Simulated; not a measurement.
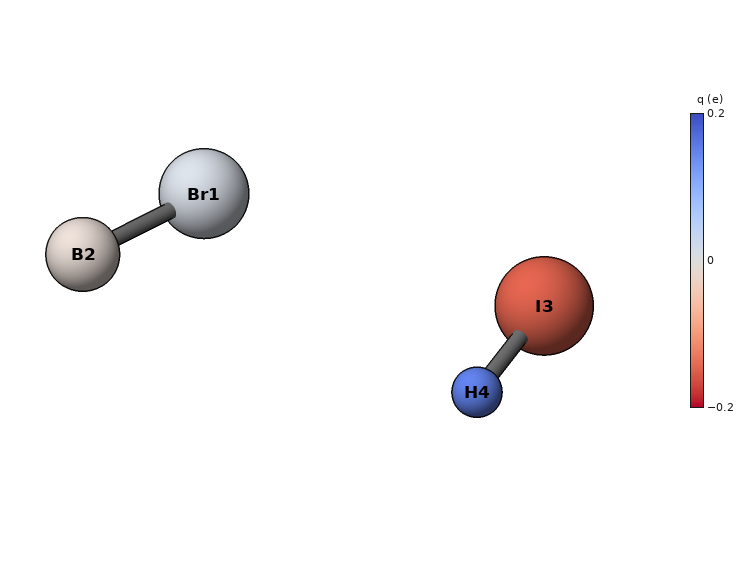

Atoms are coloured by their Mulliken charges. Computed geometry: PBE0-D4/def2-TZVP optimisation. No frequency run is at hand to confirm it as a minimum. Level of theory: RKS PBE0-D4/def2-TZVP, core potentials on I.

Which atom carries the highest charge (most positive or least negative)?

Answer. H4 (0.15 e).

And the lowest?

Answer. I3 (−0.15 e).

List the Mulliken charges.

| atom | value (e) |
| --- | --- |
| Br1 | 0.01 |
| B2 | −0.01 |
| I3 | −0.15 |
| H4 | 0.15 |

Mulliken values depend strongly on the basis set and can even reverse the polarity of a bond.

Timing: the PBE0-D4/def2-TZVP run behind this (4 atoms in its input) took 89 s on 2 threads of Arm Neoverse V1. The host was shared, and the program was a development build.
